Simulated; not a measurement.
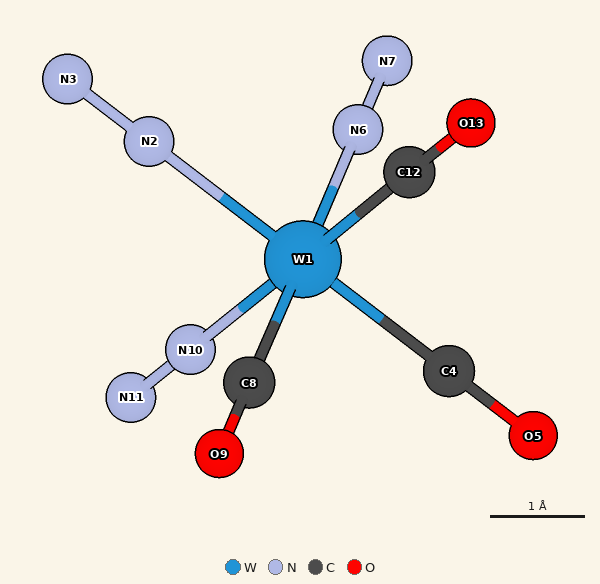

Fig. 1: The structure as given in the input (ball-and-stick view, seen at a tilt; atoms are numbered from 1 in the order of the input). Sticks mark near contacts.

## C3N6O3W: a changed input and its effect

System: C3N6O3W (fac-W(N2)3(CO)3), multiplicity 3.
Method of the first run: UKS PBE-D4/def2-SVP.

The geometry: PBE-D4/def2-SVP start. Text and figures count atoms from 1; the logs count them from 0 in places.

**Input, the first run**
```yaml
crystal:
  periodic: [false, false, false]
  atoms:
    - {symbol: W, position_ang: [-0.016093, -0.016272, -0.016390]}
    - {symbol: N, position_ang: [0.001730, 0.006889, 2.108865]}
    - {symbol: N, position_ang: [0.010766, 0.018438, 3.235885]}
    - {symbol: C, position_ang: [-0.022683, -0.028249, -2.038297]}
    - {symbol: O, position_ang: [-0.034279, -0.043187, -3.201094]}
    - {symbol: N, position_ang: [2.108645, 0.024525, 0.021034]}
    - {symbol: N, position_ang: [3.235394, 0.045738, 0.040315]}
    - {symbol: C, position_ang: [-2.037690, -0.044744, -0.041580]}
    - {symbol: O, position_ang: [-3.200174, -0.068903, -0.064010]}
    - {symbol: N, position_ang: [-0.001908, 2.108901, 0.015725]}
    - {symbol: N, position_ang: [0.005000, 3.235874, 0.032157]}
    - {symbol: C, position_ang: [-0.019437, -2.038122, -0.036537]}
    - {symbol: O, position_ang: [-0.029263, -3.200868, -0.056082]}
basis:
  gaussian: {orbitals: def2-SVP}
magnetization: {spin_polarized: true, initial_magnetization: 2}
hamiltonian: {xc: pbe, dispersion: d4}
scf: {lower_state_search: "off"}
output: {orbitals: {seedname: orbitals}}
relax: {f_tol: 0.03, max_steps: 70}
```

Command:
```bash
dft run in.yaml --threads 2 --pin off --events-out ev --progress --plain --max-ram 32768MiB --backend cuda --devices 0, --max-vram 18GiB
```

Hardware: 2 CPU threads, shared host.

**Output, shortened to warnings, some set-up lines, iterations and results (the first run)**
```
[...]
mean field evaluation 1: about -19978.5354 eV, gradient 4.6e1 eV
mean field evaluation 2: about -19934.7756 eV, gradient 1.1e2 eV
mean field evaluation 4: about -19984.9887 eV, gradient 2.3e1 eV
mean field evaluation 8: about -19987.2011 eV, gradient 6.4e0 eV
mean field evaluation 16: about -19987.5361 eV, gradient 3.0e-1 eV
[... 23 lines ...]
relax step  18: F+E_penalty+E_count = -19988.20004093 eV  Δ(F+E_penalty+E_count) = +2.116e-3 eV  max|allowed force component| = 7.149e-1 eV/Å  Δτ_max = 0.1302 Å  (42 SCF …
relax step  19: F+E_penalty+E_count = -19988.20434210 eV  Δ(F+E_penalty+E_count) = -2.185e-3 eV  max|allowed force component| = 6.293e-2 eV/Å  Δτ_max = 0.0650 Å  (34 SCF …
mean field evaluation 224: about -19987.7167 eV, gradient 6.2e-6 eV
relax step  20: F+E_penalty+E_count = -19988.20433316 eV  Δ(F+E_penalty+E_count) = +8.941e-6 eV  max|allowed force component| = 7.130e-2 eV/Å  Δτ_max = 0.0130 Å  (37 SCF …
relax step  21: F+E_penalty+E_count = -19988.20485225 eV  Δ(F+E_penalty+E_count) = -5.102e-4 eV  max|allowed force component| = 2.547e-2 eV/Å  Δτ_max = 0.0063 Å  (31 SCF …
Total energy: -19988.20491474 eV, -734.5529821249 hartree
Atom 0 at     0.027819    -0.369673     0.038276 Å, force     0.022308    -0.002436     0.003777 eV/Å
Atom 1 at     0.029103    -0.032286     2.120915 Å, force    -0.005245    -0.003867    -0.017686 eV/Å
Atom 2 at     0.064622     0.189554     3.232093 Å, force     0.001871     0.000845     0.014347 eV/Å
Atom 3 at     0.125813    -0.173451    -1.979353 Å, force     0.009775     0.004061     0.002451 eV/Å
Atom 4 at     0.205275    -0.043185    -3.133452 Å, force    -0.000790     0.001141    -0.005731 eV/Å
Atom 5 at     2.103691    -0.003951     0.060550 Å, force    -0.024451     0.013025    -0.017173 eV/Å
Atom 6 at     3.211950     0.230537     0.106091 Å, force     0.025470    -0.000559     0.006446 eV/Å
Atom 7 at    -1.994598    -0.190928     0.125243 Å, force    -0.011886    -0.006424    -0.001610 eV/Å
Atom 8 at    -3.150268    -0.071526     0.199393 Å, force     0.007249    -0.000046     0.000441 eV/Å
Atom 9 at     0.235704     2.744069     0.243102 Å, force     0.003918    -0.011522     0.008194 eV/Å
Atom 10 at    -0.311202     3.517748    -0.346724 Å, force    -0.006488     0.012135    -0.006400 eV/Å
Atom 11 at    -0.195181    -2.328466    -0.238468 Å, force    -0.024571    -0.008320     0.016014 eV/Å
Atom 12 at    -0.352721    -3.468421    -0.427674 Å, force     0.002841     0.001966    -0.003070 eV/Å
Dipole moment:     0.102536     0.096928     0.109874 e Å
Checks for a lower state left out: stability, starts, cluster_reference, orbital_swaps, neighbouring_geometries, increment
```

For the second run the input was changed thus:
```diff
-magnetization: {spin_polarized: true, initial_magnetization: 2}
+total_charge: 1
+magnetization: {spin_polarized: true, initial_magnetization: 1}
```

What does this change do to the results?

The total energies belong to different systems, so their difference says nothing on which is more stable or more accurate. The largest force goes from 0.033 to 0.009 eV/Å. The HOMO goes from −4.36 to −10.86 eV. The LUMO goes from −5.61 to −10.48 eV. Where the LUMO lies below the HOMO, the two belong to different spins, or the levels aren't filled from the bottom.

**Output, shortened to warnings, some set-up lines, iterations and results (the second run)**
```
[...]
mean field evaluation 1: about -19971.1533 eV, gradient 5.1e1 eV
mean field evaluation 2: about -19935.0688 eV, gradient 1.1e2 eV
mean field evaluation 4: about -19981.8845 eV, gradient 4.7e0 eV
mean field evaluation 8: about -19981.9856 eV, gradient 5.3e-1 eV
mean field evaluation 16: about -19981.8671 eV, gradient 6.1e-2 eV
mean field evaluation 32: about -19981.8671 eV, gradient 1.2e-3 eV
relax step   1: F+E_penalty+E_count = -19982.37044376 eV  Δ(F+E_penalty+E_count) = +0.000e0 eV  max|allowed force component| = 1.948e0 eV/Å  Δτ_max = 0.0000 Å  (37 SCF iters, …
relax step   2: F+E_penalty+E_count = -19982.50980387 eV  Δ(F+E_penalty+E_count) = -1.394e-1 eV  max|allowed force component| = 3.130e-1 eV/Å  Δτ_max = 0.1870 Å  (41 SCF …
relax step   3: F+E_penalty+E_count = -19982.51536558 eV  Δ(F+E_penalty+E_count) = -5.562e-3 eV  max|allowed force component| = 8.149e-2 eV/Å  Δτ_max = 0.0372 Å  (35 SCF …
mean field evaluation 64: about -19982.1441 eV, gradient 2.5e-2 eV
relax step   4: F+E_penalty+E_count = -19982.51664532 eV  Δ(F+E_penalty+E_count) = -1.280e-3 eV  max|allowed force component| = 6.557e-2 eV/Å  Δτ_max = 0.0220 Å  (29 SCF …
relax step   5: F+E_penalty+E_count = -19982.51711831 eV  Δ(F+E_penalty+E_count) = -4.730e-4 eV  max|allowed force component| = 8.047e-3 eV/Å  Δτ_max = 0.0207 Å  (29 SCF …
Total energy: -19982.51717538 eV, -734.3439615587 hartree
Atom 0 at    -0.018985    -0.004533    -0.019189 Å, force    -0.004591    -0.004247    -0.004757 eV/Å
Atom 1 at    -0.029430     0.067764     2.144787 Å, force     0.002860     0.002737     0.007483 eV/Å
Atom 2 at    -0.028254     0.086988     3.265128 Å, force     0.000857    -0.001205    -0.005000 eV/Å
Atom 3 at     0.080752    -0.096135    -2.066912 Å, force     0.004441     0.004901     0.001768 eV/Å
Atom 4 at     0.141420    -0.163704    -3.213834 Å, force    -0.000133    -0.002234    -0.006481 eV/Å
Atom 5 at     2.144319     0.085690    -0.009325 Å, force     0.007463     0.002789     0.002980 eV/Å
Atom 6 at     3.264408     0.114174     0.002239 Å, force    -0.005038    -0.001287     0.000805 eV/Å
Atom 7 at    -2.066712    -0.113809     0.061068 Å, force     0.001626     0.005011     0.004520 eV/Å
Atom 8 at    -3.213544    -0.191228     0.110651 Å, force    -0.006380    -0.002381    -0.000204 eV/Å
Atom 9 at     0.025928     2.163103     0.044308 Å, force     0.002015     0.007749     0.002097 eV/Å
Atom 10 at     0.027506     3.283465     0.055367 Å, force    -0.002636    -0.008047    -0.002696 eV/Å
Atom 11 at    -0.124944    -2.043196    -0.143184 Å, force     0.001681     0.002869     0.001676 eV/Å
Atom 12 at    -0.202456    -3.188560    -0.231113 Å, force    -0.002166    -0.006654    -0.002192 eV/Å
Dipole moment:     0.191789     0.229749     0.195498 e Å
Checks for a lower state left out: stability, starts, cluster_reference, orbital_swaps, neighbouring_geometries, increment
```

**The two runs side by side**

```tsv
quantity	the first run	the second run
outcome	converged	converged
total energy (hartree)	−734.552982	−734.343962
HOMO (eV)	−4.36	−10.86
LUMO (eV)	−5.61	−10.48
dipole moment (D)	0.86	–
⟨S²⟩	2.005	0.753
largest force (eV/Å)	0.033	0.009
basis functions	200	200
wall time (shared host)	54 s	16 s
```

Hardware used for the timed runs behind this: one NVIDIA H100 GPU, with 2 threads of AMD EPYC 7R13. The machines and some GPUs were shared, and the program was a development build.
